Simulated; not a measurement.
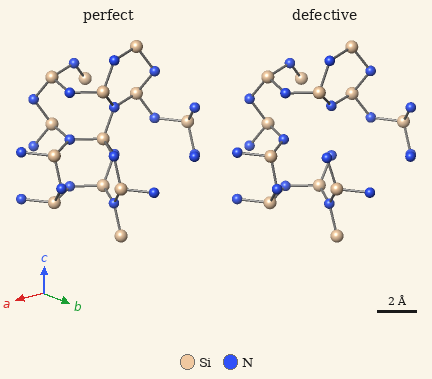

Left: perfect Si₃N₄. Right: the same region with one point defect, after relaxing the atoms in a supercell of 168 sites. Style: ball-and-stick. Shown: the atoms within 5.4 Å of one point, in a slice 4.2 Å thick across the line of sight, from a free direction.

All numbers below come from DFT, PBEsol, PAW, plane waves. (plane-wave cutoff 420 eV; k-point mesh 1 × 1 × 1; mesh shifted by (0.25, 0.25, 0.25); collinear spin) Fermi-Dirac smearing of 0.01 eV. The axes drawn are those of the host's conventional cell.

Question: Which defect is it?

Answer: A silicon atom is taken out (a vacancy).

The charge state of the cell is 0.

Question: What does the relaxation do around it?

Answer: Around the empty Si site the host had 4 N at 1.73 to 1.74 Å; after relaxation the nearest atoms are 4 N at 1.83 to 1.84 Å. Of the host's atoms, a nitrogen atom moves furthest from its site, by 0.21 Å. The cell's net moment is 4.00 μB.

The PBEsol relaxation behind this (167 atoms in its input) took 35 s of wall time on one NVIDIA GB300 GPU, with 8 threads of Arm Neoverse V2. The machine was shared with other jobs. The program was a development build.
